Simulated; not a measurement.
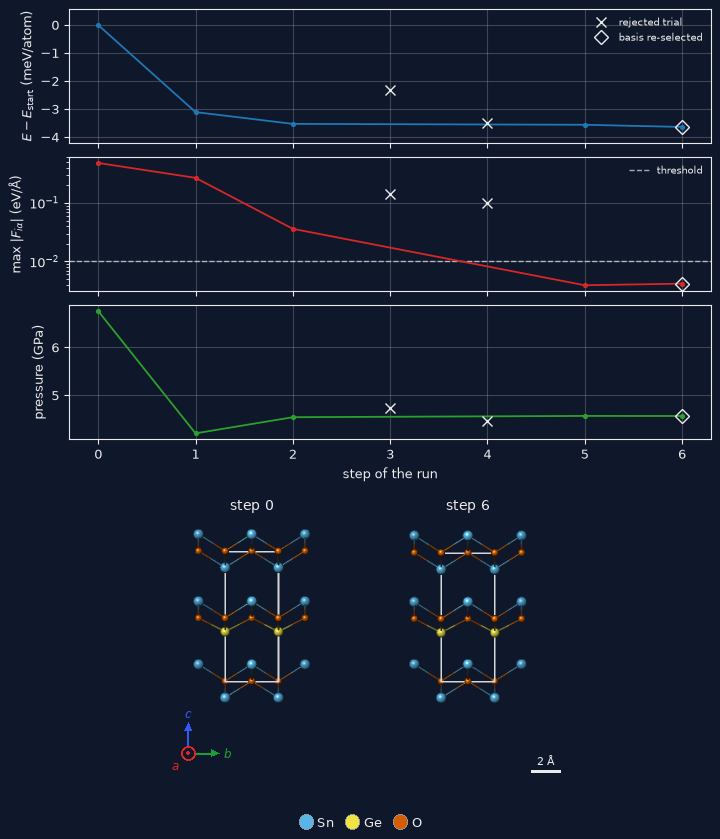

First and last geometry of a relaxation of crystalline Sn3GeO4 (a generated structure, set up in P4mm), with the history of the run. A ball-and-stick model of the cell of the calculation, seen along the a axis.

These are results of DFT PBE, scalar-relativistic, plane waves, PAW, not measurements.

Input
```yaml
crystal:
  lattice:
    - [3.7268926496, 0.0, 0.0]
    - [0.0, 3.7268926496, 0.0]
    - [0.0, 0.0, 9.1056067908]
  atoms:
    - { symbol: Sn, position: [0.5, 0.5, 0.1334380233] }
    - { symbol: Sn, position: [0.5, 0.5, 0.6179313189] }
    - { symbol: Sn, position: [0.0, 0.0, 0.8771782786] }
    - { symbol: Ge, position: [0.0, 0.0, 0.3844569771] }
    - { symbol: O, position: [0.0, 0.5, 0.0042783199] }
    - { symbol: O, position: [0.0, 0.5, 0.4892188812] }
    - { symbol: O, position: [0.5, 0.0, 0.0042783199] }
    - { symbol: O, position: [0.5, 0.0, 0.4892188812] }
basis:
  ecutwfc: 420
kpoints:
  mp_grid: { grid: [8, 8, 4] }
hamiltonian:
  xc: pbe
scf:
  occupations: { method: gaussian, width: 0.02 }
output:
  forces: true
  stress: true
  eigenvalues: true
relax:
  adjacent_minimum: "off"
  f_tol: 0.01
  max_steps: 30
  cell: { stress_tol: 0.1, fix: [volume] }
```

Launched with:
```bash
dft run input.yaml --threads 4 --pin off --max-ram 8192MiB --backend cpu --events-out ev --progress --plain --runs-dir out
```

Question: Did the run converge, and what did it change?

Answer: It converged. The largest moves relative to the cell, 0.028 Å, are those of Sn1 and Sn2. Sn2 goes along +c. Largest moves by element: Sn 0.028 Å, Ge 0.023 Å, O 0.002 Å. The drawn cell changes at constant volume: a = b 3.727 → 3.750 Å (+0.6 %), c 9.106 → 8.992 Å (−1.3 %). Among the contacts that change: Sn1–O5 2.204 → 2.222 Å, Sn3–O5 2.194 → 2.210 Å, Ge4–O6 2.093 → 2.108 Å. The space group stays P4mm (No. 99). Over 3 accepted moves (6 points after the start) the energy falls by 3.6 meV per atom. Largest force component: 0.48 eV/Å at the start, 0.0042 eV/Å at the end. Pressure: 6.76 GPa at the start and 4.57 GPa at the end. The line search rejected the trial steps at points 3, 4 of the run. At 1 point the geometry stayed and the basis and grid were re-selected for the new cell (energy shift of 0.1 meV per atom at most each time). The run took 57 s on 4 threads of Arm Neoverse V1 (shared host), peak memory 0.6 GiB.

```tsv
step	E − E(0), meV/atom	largest force component, eV/Å	pressure, GPa	note
0	0.00	0.4793	6.76	
1	-3.11	0.2673	4.21	
2	-3.53	0.0361	4.55	
3	-2.33	0.1431	4.74	rejected
4	-3.50	0.1013	4.46	rejected
5	-3.56	0.0039	4.57	
6	-3.64	0.0042	4.57	same geometry, new basis
```

Limits of the set-up: layers or molecules are held without a dispersion correction, so their spacing is unreliable.
